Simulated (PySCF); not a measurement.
Run report: CH7ClN (charge +1), geometry relaxation

- system: CH7ClN, charge +1, SMILES C[NH3+].Cl
- method: PBE0-D3(BJ)/def2-SVPD geometry optimisation, gas phase (PySCF 2.14.0)

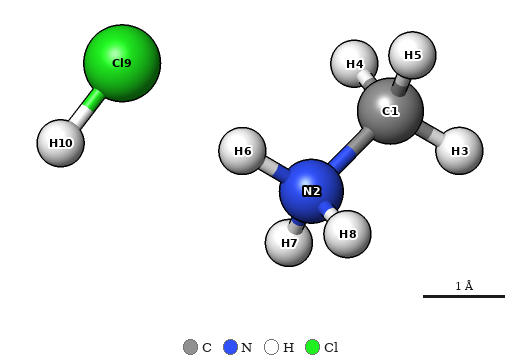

Fig. 1: The structure as given in the input (ball-and-stick view, seen at a tilt; atoms are numbered from 1 in the order of the input). Bond lengths as drawn: Cl–H 1.28 Å, C–H 1.05 to 1.10 Å, C–N 1.50 Å and H–N 1.02 to 1.07 Å.

## Input file
```
{"job": {"xc": "PBE0", "basis": "def2-SVPD", "d3": "d3bj", "grid": 2, "kind": "geom", "shake": 0.01}, "charge": 1, "multiplicity": 1, "parts": [{"atoms": "0-7", "charge": 1, "multiplicity": 1}, {"atoms": "8-9", "charge": 0, "multiplicity": 1}]}
C      0.624976    -0.020098    -0.143035
N     -0.802324     0.046426     0.328389
H      1.264157    -0.212091     0.665150
H      0.743148    -0.764947    -0.908359
H      0.871843     0.956997    -0.594714
H     -1.452918     0.277985    -0.483333
H     -1.057945    -0.853135     0.736132
H     -0.891122     0.781239     1.042566
Cl    -2.511629     0.764173    -2.090125
H     -3.652941     0.604832    -1.537539
```

The first line tells a small driver script what to run in PySCF; the rest is the geometry in Å.

Run as:
```bash
OMP_NUM_THREADS=1 python <driver script> task.json out
```

## What the program printed
```
step   0  E = -556.56023545  max force = 0.029181
step   1  E = -556.56515517  max force = 0.005710
step   2  E = -556.56533887  max force = 0.001376
step   3  E = -556.56538318  max force = 0.000797
step   4  E = -556.56543111  max force = 0.001089
step   5  E = -556.56544540  max force = 0.000668
step   6  E = -556.56545255  max force = 0.000194
optimisation converged
```

## Trajectory as extended XYZ (Å, eV, eV/Å), 7 frames, from step=0 to step=6
```
10
Properties=species:S:1:pos:R:3:forces:R:3 step=0 energy=-15144.77541
C     0.6250   -0.0201   -0.1430   -1.2308   1.5005  -1.1989
N    -0.8023    0.0464    0.3284    0.7741   0.1127  -0.3859
H     1.2642   -0.2121    0.6652    1.0099  -0.3601   1.4676
H     0.7431   -0.7650   -0.9084   -0.1647  -0.6711  -0.4227
H     0.8718    0.9570   -0.5947   -0.0371  -0.2076   0.2078
H    -1.4529    0.2780   -0.4833    0.3991  -0.2209   0.6398
H    -1.0579   -0.8531    0.7361   -0.3114  -0.0168   0.1196
H    -0.8911    0.7812    1.0426   -0.1574  -0.2336  -0.0966
Cl   -2.5116    0.7642   -2.0901    0.2731   0.1394  -0.4821
H    -3.6529    0.6048   -1.5375   -0.5547  -0.0425   0.1515
10
Properties=species:S:1:pos:R:3:forces:R:3 step=1 energy=-15144.90928
C     0.7453    0.1679   -0.1754    0.0170  -0.2335   0.0151
N    -0.6319    0.1332    0.3797   -0.0316  -0.0413   0.2936
H     1.4532    0.0196    0.6439    0.0844   0.0103   0.0070
H     0.8420   -0.6385   -0.9109    0.0187   0.0198   0.0282
H     0.9157    1.1326   -0.6547   -0.0300   0.1318  -0.0451
H    -1.3468    0.2031   -0.3655   -0.1198   0.1037  -0.1851
H    -0.8221   -0.7360    0.8916    0.0886   0.0408  -0.0299
H    -0.8007    0.9070    1.0317    0.0248  -0.0301  -0.0266
Cl   -2.6158    0.6199   -2.0826   -0.1139  -0.0112  -0.0019
H    -3.8123    0.5052   -1.5950    0.0617   0.0096  -0.0554
10
Properties=species:S:1:pos:R:3:forces:R:3 step=2 energy=-15144.91428
C     0.7541    0.1618   -0.1663    0.0198   0.0233  -0.0369
N    -0.6211    0.1339    0.3996   -0.0707  -0.0360   0.0066
H     1.4782    0.0167    0.6410    0.0015   0.0129   0.0117
H     0.8456   -0.6412   -0.9048   -0.0098  -0.0033   0.0101
H     0.9108    1.1331   -0.6467    0.0115  -0.0105  -0.0051
H    -1.3399    0.2193   -0.3492    0.0284   0.0262   0.0094
H    -0.8069   -0.7375    0.9063    0.0039   0.0000  -0.0096
H    -0.7801    0.9054    1.0550    0.0267  -0.0036   0.0175
Cl   -2.6293    0.6184   -2.0975    0.0084  -0.0116   0.0189
H    -3.8203    0.5061   -1.6037   -0.0197   0.0025  -0.0225
10
Properties=species:S:1:pos:R:3:forces:R:3 step=3 energy=-15144.91549
C     0.7570    0.1624   -0.1664    0.0123   0.0307  -0.0119
N    -0.6171    0.1363    0.4055   -0.0161   0.0128  -0.0375
H     1.4842    0.0172    0.6386   -0.0085   0.0084   0.0001
H     0.8434   -0.6414   -0.9042   -0.0022  -0.0092   0.0016
H     0.9141    1.1335   -0.6481    0.0006  -0.0232   0.0021
H    -1.3364    0.2331   -0.3421    0.0193  -0.0001   0.0410
H    -0.8037   -0.7376    0.9066   -0.0123  -0.0090  -0.0105
H    -0.7671    0.9045    1.0666    0.0123  -0.0047   0.0230
Cl   -2.6291    0.6125   -2.0896    0.0194  -0.0053  -0.0002
H    -3.8290    0.5079   -1.6170   -0.0248  -0.0004  -0.0076
10
Properties=species:S:1:pos:R:3:forces:R:3 step=4 energy=-15144.91679
C     0.7612    0.1640   -0.1677   -0.0132   0.0095   0.0202
N    -0.6078    0.1427    0.4204    0.0460   0.0560  -0.0475
H     1.4954    0.0187    0.6313   -0.0090  -0.0001  -0.0102
H     0.8365   -0.6422   -0.9040    0.0017  -0.0077  -0.0022
H     0.9176    1.1332   -0.6524   -0.0100  -0.0106  -0.0021
H    -1.3344    0.2598   -0.3159    0.0014  -0.0200   0.0272
H    -0.7964   -0.7375    0.9090   -0.0214  -0.0165  -0.0039
H    -0.7384    0.9015    1.0965   -0.0027  -0.0087   0.0208
Cl   -2.6292    0.6016   -2.0800    0.0110  -0.0011  -0.0031
H    -3.8437    0.5108   -1.6419   -0.0038  -0.0010   0.0008
10
Properties=species:S:1:pos:R:3:forces:R:3 step=5 energy=-15144.91718
C     0.7604    0.1652   -0.1696   -0.0158   0.0027   0.0153
N    -0.6041    0.1470    0.4281    0.0343   0.0307  -0.0123
H     1.4994    0.0198    0.6247   -0.0026  -0.0010  -0.0078
H     0.8292   -0.6425   -0.9050    0.0016  -0.0029  -0.0023
H     0.9146    1.1333   -0.6567   -0.0052  -0.0032  -0.0052
H    -1.3360    0.2723   -0.3006   -0.0060  -0.0105   0.0056
H    -0.7946   -0.7371    0.9095   -0.0130  -0.0080  -0.0021
H    -0.7255    0.8992    1.1134   -0.0038  -0.0071   0.0088
Cl   -2.6273    0.5962   -2.0755    0.0051   0.0001  -0.0031
H    -3.8481    0.5119   -1.6530    0.0055  -0.0008   0.0032
10
Properties=species:S:1:pos:R:3:forces:R:3 step=6 energy=-15144.91738
C     0.7564    0.1665   -0.1721   -0.0081  -0.0024   0.0033
N    -0.6039    0.1498    0.4336    0.0068   0.0000   0.0100
H     1.5002    0.0211    0.6175    0.0011   0.0002  -0.0023
H     0.8205   -0.6422   -0.9070   -0.0011   0.0003  -0.0012
H     0.9083    1.1336   -0.6617   -0.0035   0.0015  -0.0037
H    -1.3401    0.2795   -0.2897   -0.0040   0.0020  -0.0069
H    -0.7957   -0.7369    0.9100   -0.0004  -0.0002  -0.0012
H    -0.7198    0.8971    1.1252   -0.0012  -0.0012  -0.0001
Cl   -2.6239    0.5932   -2.0741    0.0021   0.0002  -0.0005
H    -3.8470    0.5121   -1.6574    0.0082  -0.0004   0.0026
```

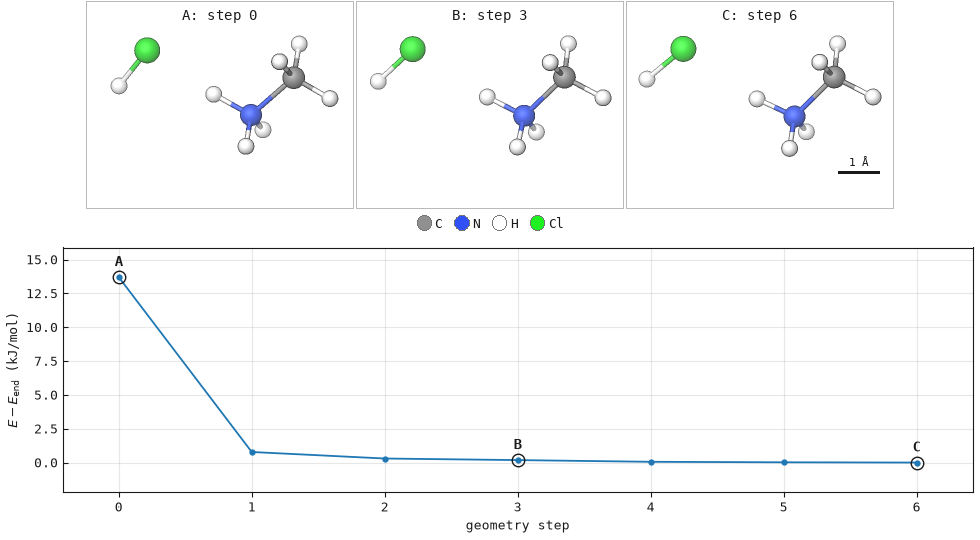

Fig. 2: Frames of the relaxation (ball-and-stick view, seen at a tilt) above the curves, on which the letters mark them (steps are counted from 0).

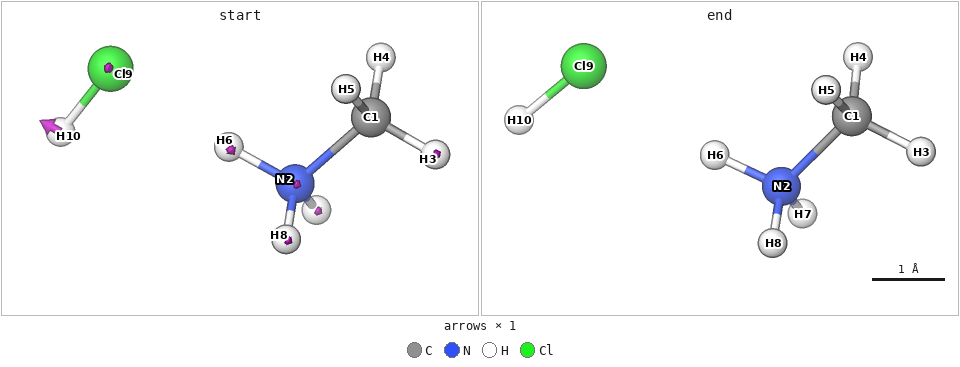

Fig. 3: Before (left) and after (right) the relaxation, at one scale (ball-and-stick view, seen at a tilt). The pink arrows give the displacements, at true length. Over 6 geometry steps the energy falls by 13.7 kJ/mol. Largest force component: 1.5 eV/Å at the start, 0.01 eV/Å at the end. The atom that moves furthest after the best rigid fit is H10 (0.35 Å). Largest moves by element: H 0.35 Å, Cl 0.13 Å, N 0.10 Å, C 0.04 Å. Among the contacts that change: C1–H3 1.048 → 1.094 Å, N2–H6 1.066 → 1.040 Å, C1–H4 1.074 → 1.095 Å, Cl9–H10 1.278 → 1.295 Å. Among the angles that change: H4–C1–H5 107.3° → 110.1°, C1–N2–H7 108.9° → 111.7°, H6–N2–H7 110.1° → 107.4°. (Atoms are counted from 1 in the order of the input.)

## Key numbers

- outcome: converged
- total energy: −556.565453 hartree
- point group: C1
- hardware: 1 CPU thread, shared host
- wall time: 35 s
- peak memory: 0.56 GiB

Hardware used: one thread of Arm Neoverse V1. The machine was shared with other jobs.
